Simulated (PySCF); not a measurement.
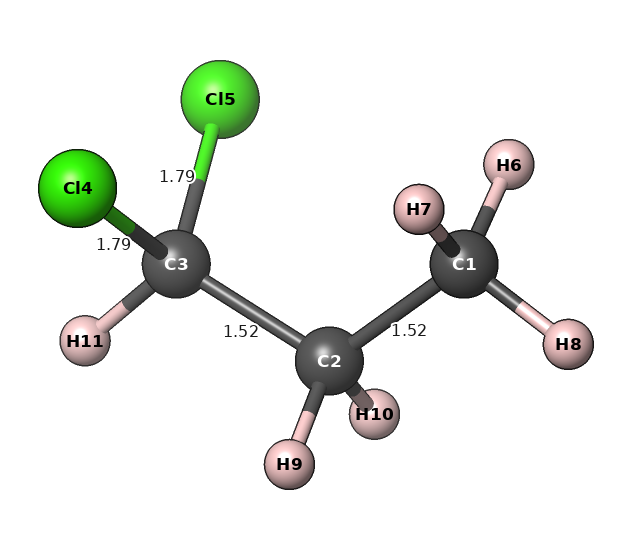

Bond lengths are marked in Å; every bond is drawn as one stick. The computed structure is the end point of a PBE0-D3(BJ)/def2-SVP optimisation. No frequency run is at hand to confirm it as a minimum.

Question: Assign a bond order to each marked bond.

Answer: C1–C2 single; C2–C3 single; C3–Cl4 single; C3–Cl5 single.

Question: Give the structure as SMILES.

Answer: CCC(Cl)Cl

Cost: the PBE0-D3(BJ)/def2-SVP geometry optimisation behind this (11 atoms in its input) took 20 s (wall time) on one thread of Arm Neoverse V1, with a peak memory of 0.44 GiB. The host was shared with other jobs.
